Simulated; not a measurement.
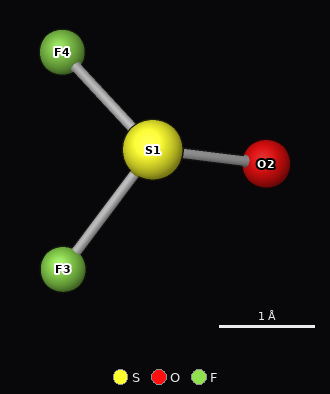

The structure as given in the input (ball-and-stick view, seen at a tilt; atoms are numbered from 1 in the order of the input).

**Single-point calculation, with input and output: SOF₂**

SOF₂, computed with r2SCAN/def2-SVP, RKS.

The geometry was optimised with wB97X-V/def2-SVP.

Log:
```
Functional definition: r2SCAN
  name "r2SCAN"
  parameter k0 = 0.174
  parameter k1 = 0.065
  parameter a1 = 4.9479
  exchange = r2scan_x(k0 = k0, k1 = k1, a1 = a1)
  correlation = r2scan_c
644 factors; their error is unknown
mean field evaluation 1: about -18294.0152 eV, gradient 6.5e1 eV
mean field evaluation 2: about -18234.2619 eV, gradient 1.7e2 eV
mean field evaluation 4: about -18301.2975 eV, gradient 1.1e1 eV
mean field evaluation 8: about -18301.4804 eV, gradient 1.1e-1 eV
mean field evaluation 16: about -18301.4805 eV, gradient 4.8e-5 eV
mean field -18301.48045839 eV, -672.5670016570 hartree, gradient 2.6e-5 eV, S^2 0.000000; 0 other end points of the search recorded, 0 dependent functions left out
reference -18301.48046134 eV, -672.5670017652 hartree; 21, 21 occupied and 39, 39 virtual orbitals, 644 factors
Total energy: -18301.48046134 eV, -672.5670017652 hartree
```

The run was set up as follows.

The input:
```yaml
crystal:
  periodic: [false, false, false]
  atoms:
    - {symbol: S, position_ang: [0.079167, -0.120793, 0.143178]}
    - {symbol: O, position_ang: [1.154789, -0.881558, -0.427732]}
    - {symbol: F, position_ang: [-1.173760, -0.264046, -0.862857]}
    - {symbol: F, position_ang: [0.328005, 1.417498, -0.274189]}
basis:
  gaussian: {orbitals: def2-SVP}
magnetization: {spin_polarized: false, initial_magnetization: 0}
hamiltonian: {xc: {name: r2SCAN}}
```

Run as:
```bash
dft run job.yaml --threads 1 --pin off --max-ram 3480MiB --events-out events.jsonl --progress --plain --runs-dir runs
```

Key numbers:

```json
{"quantity": "outcome", "value": "converged"}
{"quantity": "total energy", "value": "−672.567002 hartree"}
{"quantity": "basis functions", "value": "60"}
{"quantity": "SCF solution under orbital rotations", "value": "stable"}
{"quantity": "hardware", "value": "1 thread of Intel Xeon @ 2.50GHz (Skylake/Cascade Lake), 96 GiB of memory available, shared host"}
{"quantity": "wall time", "value": "1.8 s"}
{"quantity": "peak memory", "value": "0.12 GiB"}
```
